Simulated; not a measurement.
# U-revPBE/def2-TZVPPD run of HS (SMILES [SH])

What is the electronic atomisation energy of HS at U-revPBE/def2-TZVPPD? 

Program for the calculation: unnamed code.

## 1. The system as given

The species is HS (2 atoms), meant as a doublet with charge 0. SMILES: `[SH]`. Geometry: relaxed at PBE0-D4/def2-TZVP.

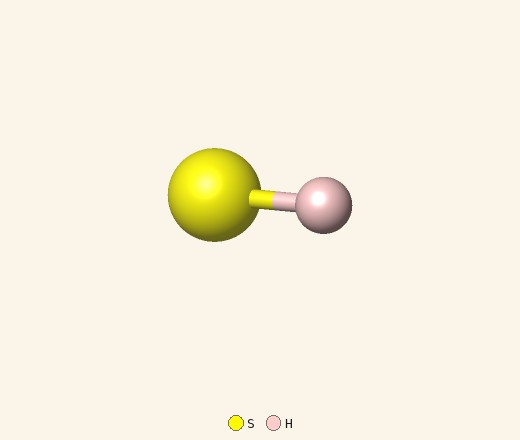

Viewed from a chosen angle; sulfur yellow, hydrogen pink.

## 2. A single-point energy at U-revPBE/def2-TZVPPD

in.yaml

```yaml
crystal:
  periodic: [false, false, false]
  atoms:
    - symbol: S
      position_ang: [0.574560, -0.187810, 0.295460]
    - symbol: H
      position_ang: [-0.574560, 0.187810, -0.295460]
basis:
  gaussian:
    orbitals: def2-TZVPPD.json
magnetization:
  spin_polarized: true
  initial_magnetization: 1
hamiltonian:
  xc: {name: revPBE}
accuracy: high
output: {orbitals: {seedname: orbitals}}
```

The basis set def2-TZVPPD is read from a file made from the Basis Set Exchange's data (not shown).

Run with:

```console
dft run in.yaml --threads 1 --pin off --max-ram 3480MiB --events-out events.jsonl --progress --plain --runs-dir runs
```

Standard output:

```text
Warning: RAYON_NUM_THREADS=1 ignored (pool sized by the plan → 1); use --threads N
Functional definition: revPBE
  name "revPBE"
  parameter kappa = 1.245
  parameter beta = 0.06672455060314922
  exchange = pbe_x(kappa = kappa, mu = beta*pi^2/3)
  correlation = pbe_c(beta = beta)
851 factors; integrals over basis functions are off by at most 3.3e-9 eV
mean field evaluation 1: about -10848.3202 eV, gradient 8.3e0 eV
mean field evaluation 2: about -10848.4738 eV, gradient 7.6e0 eV
mean field evaluation 4: about -10848.7476 eV, gradient 1.7e-1 eV
mean field evaluation 8: about -10848.7469 eV, gradient 3.4e-3 eV
mean field evaluation 16: about -10848.7469 eV, gradient 4.7e-7 eV
mean field evaluation 32: about -10848.7469 eV, gradient 3.7e-8 eV
mean field -10848.74692100 eV, -398.6840958021 hartree, gradient 3.7e-8 eV, S^2 0.754470; 1 other end points of the search recorded, 0 dependent functions left out
reference -10848.74692635 eV, -398.6840959986 hartree; 9, 8 occupied and 59, 60 virtual orbitals, 851 factors
Total energy: -10848.74692635 eV, -398.6840959986 hartree
```

It took 2.9 s on 1 thread of Arm Neoverse V1, shared host; peak memory 0.13 GiB.

## 3. The H atom

in.yaml

```yaml
crystal:
  periodic: [false, false, false]
  atoms:
    - {symbol: H, position_ang: [0.000000, 0.000000, 0.000000]}
basis:
  gaussian: {orbitals: def2-TZVPPD.json}
magnetization: {spin_polarized: true, initial_magnetization: 1}
hamiltonian: {xc: {name: revPBE}}
accuracy: high
```

The basis set def2-TZVPPD is read from a file made from the Basis Set Exchange's data (not shown).

Run the same way, it converges to -0.50412 Eh (log not shown).

## 4. The S atom

input.yaml

```yaml
crystal:
  periodic: [false, false, false]
  atoms:
    - {symbol: S, position_ang: [0.000000, 0.000000, 0.000000]}
basis:
  gaussian: {orbitals: def2-TZVPPD.json}
magnetization: {spin_polarized: true, initial_magnetization: 2}
hamiltonian: {xc: {name: revPBE}}
accuracy: high
```

The basis set def2-TZVPPD is read from a file made from the Basis Set Exchange's data (not shown).

Run the same way, it converges to -398.04243 Eh (log not shown).

## 5. Outcome

At U-revPBE/def2-TZVPPD:

| quantity | value |
| --- | --- |
| molecule: total energy | -398.68410 Eh |
| molecule: HOMO energy (highest over α and β) | -6.19 eV |
| molecule: LUMO energy (lowest over α and β) | -5.68 eV |
| molecule: ⟨S²⟩ | 0.754 |
| H atom: total energy | -0.50412 Eh |
| H atom: ⟨S²⟩ | 0.750 |
| S atom: total energy | -398.04243 Eh |
| S atom: ⟨S²⟩ | 2.004 |
| electronic atomisation energy | 3.743 eV |

**Reading.** Taking the molecule apart into free atoms costs 3.74 eV (361 kJ/mol), before zero-point energy and without spin-orbit coupling.
